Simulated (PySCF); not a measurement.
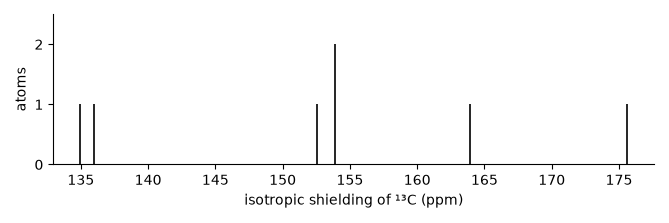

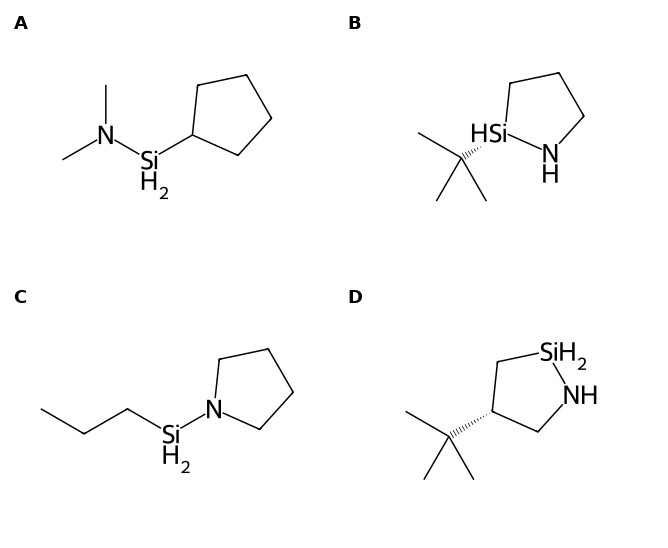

The sticks are computed shieldings of one of the molecules, for one fixed geometry (GFN2-xTB) with near-equal lines merged to their mean. Low shielding means a high chemical shift. Method: GIAO PBE0/pcSseg-1 NMR shielding, non-relativistic, gas phase (PySCF 2.14.0).

Match the spectrum to a structure.

D, `CC(C)(C)[C@H]1CN[SiH2]C1`. Its 7 C atoms give lines at 135.0, 136.0, 152.6, 153.9 (2 atoms), 163.9, 175.6 ppm.

The geometry is semi-empirical. Around Si such bond lengths and angles can be off by a tenth of an ångström or more and by several degrees, and values that hang on the shape move with them.

Time and hardware: 4 timed runs behind this (PBE0/pcSseg-1 NMR shielding; inputs of 26 atoms) took 1.8 to 1.9 min of wall time each, on one thread of Arm Neoverse N1. The hosts were shared, so the times are rough.
